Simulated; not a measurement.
# SnO: infrared and Raman lines

SnO, hexagonal, space group P6₃mc (No. 186), with a = 4.087 Å and c = 5.390 Å. Zone-centre modes computed with PBEsol by linear response (a plane-wave cutoff of 420 eV and 9 × 9 × 4 k-points), at the computed lattice constants. Each line is drawn with a width of 10 cm⁻¹, chosen for the plot; the lines are those of transverse modes, and the longitudinal ones of polar modes lie higher.

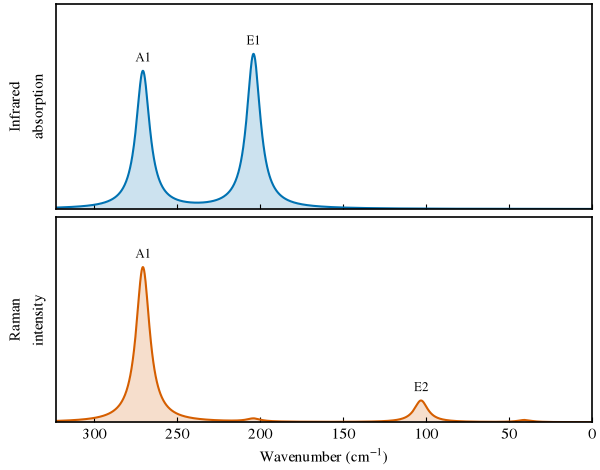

The primitive cell has four atoms, so there are 9 optical modes at the zone centre; they fall on six frequencies. In the infrared spectrum the E1 mode at 204.0 cm⁻¹ is the strongest. The strongest Raman line is the A1 one at 270.7 cm⁻¹. The crystal lacks a centre of inversion, which lets modes appear in both spectra: 204 and 271 cm⁻¹. The modes at 124 and 249 cm⁻¹ have next to no strength in either spectrum. Away from the zone centre this structure has imaginary frequencies with PBEsol, so it isn't stable at this level.

```
frequency (cm⁻¹)  modes  infrared (strongest = 100)  Raman (strongest = 100)
            40.5      2                           0                      1.4
           103.0      2                           0                       14
           123.9      1                           0                        0
           204.0      2                         100                      2.0
           249.2      1                           0                        0
           270.7      1                          89                      100
```

This is a hypothetical crystal: its structure was drawn up for calculations, not measured.

Measured cost: 7.1 min on 4 threads of Arm Neoverse V2, shared host (DFPT phonons and Raman tensors, PBEsol, SnO, 4 atoms, k-mesh 9×9×4, cutoff 420 eV).
